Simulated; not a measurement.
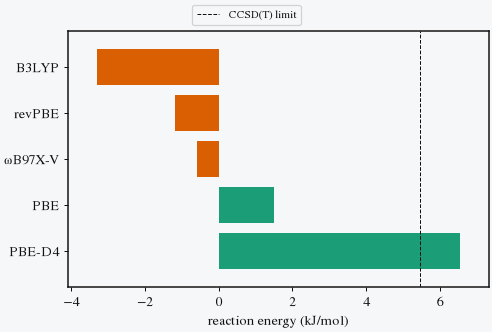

Electronic reaction energy of C₂H₈GaN (C[N](C)[GaH2]) + NH₃ (N) → GaNH₄ ([NH2][GaH2]) + C₂H₇N (CNC) (SMILES in brackets) at several levels (functionals in def2-TZVPP unless a basis is named), isolated molecules at PBE0-D4 triple-zeta geometries, minima by their frequencies, no zero-point or thermal terms. The line is frozen-core CCSD(T) at the basis limit (MP2 extrapolated from triple and quadruple zeta, plus CCSD(T) less MP2 in a smaller set). No dispersion term is added to B3LYP, revPBE and PBE.

What range do the values span, the line included?

Answer. From −3.3 kJ/mol (B3LYP) to 6.5 kJ/mol (PBE-D4).

Give the values.

Answer.
```csv
level,kJ/mol,less CCSD(T) limit
B3LYP,−3.3,−8.8
revPBE,−1.2,−6.6
ωB97X-V,−0.6,−6.1
PBE,1.5,−4.0
PBE-D4,6.5,1.1
CCSD(T) limit,5.5,0.0
```

Note: no scalar relativity up to krypton; outer-core shells are correlated without core-valence functions, which makes the correlated values less sure.
